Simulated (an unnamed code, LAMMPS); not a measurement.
liquid ethylene carbonate at 313 K: Lowdin charge (valence less population).

Method: Kohn-Sham DFT, PBE+D4, PAW (set soft_2), plane waves (unnamed code). Run with cutoff 420 eV, 1×1×1 k-mesh, Gaussian occupations, smearing width 0.025 eV, threads 4, repeats 1×1×1. One k-point samples the zone, so gaps and level spacings can miss the band edges. The program's warnings: xc potential rough in thin density. Only the Γ point is sampled in the main run, in a cell whose shortest periodic width is 11 Å.

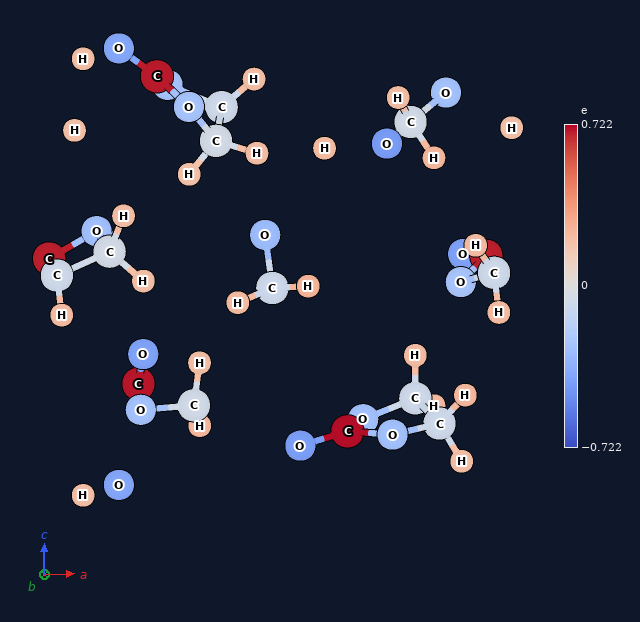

Atoms coloured by Lowdin charge (valence less population). Drawn is a slice 4 Å thick, seen along the normal of the ac plane. Bonds to atoms that aren't drawn are left out.

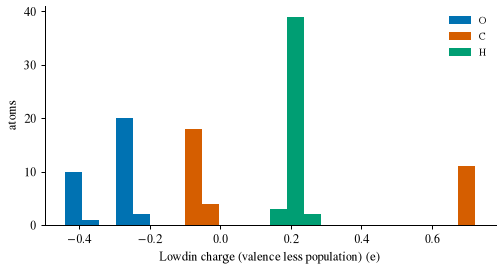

Lowdin charge (valence less population) as a stacked histogram.

**Question.** What does this show?

Of the Lowdin charge (valence less population) by atom, the largest in size is 0.722 e, on C62; means by element: O -0.315, C 0.191, H 0.207. Electrons move towards the most electronegative element, O, which turns negative.

Wall times in the study that this comes from, which may hold more runs than are used here (H4C3O3, 110 atoms), on shared hosts:

| program | run | level | k-mesh | cutoff | hardware | wall time |
| --- | --- | --- | --- | --- | --- | --- |
| unnamed code | SCF and DOS | PBE+D4 | 1×1×1 | 420 eV | 4 threads of AMD EPYC 7R43 (Zen 3) | 26 s |
| unnamed code | SCF and DOS | revPBE+D4 | 1×1×1 | 420 eV | 4 threads of AMD EPYC 7R43 (Zen 3) | 25 s |
| unnamed code | SCF and DOS | PBEsol+D4 | 1×1×1 | 420 eV | 4 threads of AMD EPYC 7R43 (Zen 3) | 26 s |
| unnamed code | SCF and DOS | PBE+D4 | 1×1×1 | 350 eV | 4 threads of AMD EPYC 7R43 (Zen 3) | 13 s |
| unnamed code | SCF and DOS | PBE+D4 | 2×2×2 | 420 eV | 4 threads of AMD EPYC 7R43 (Zen 3) | 98 s |

[Hosts, paths, dates, database ids (printed as entryN), source tags and the programs' standing remarks are cut or masked in the printed files.]
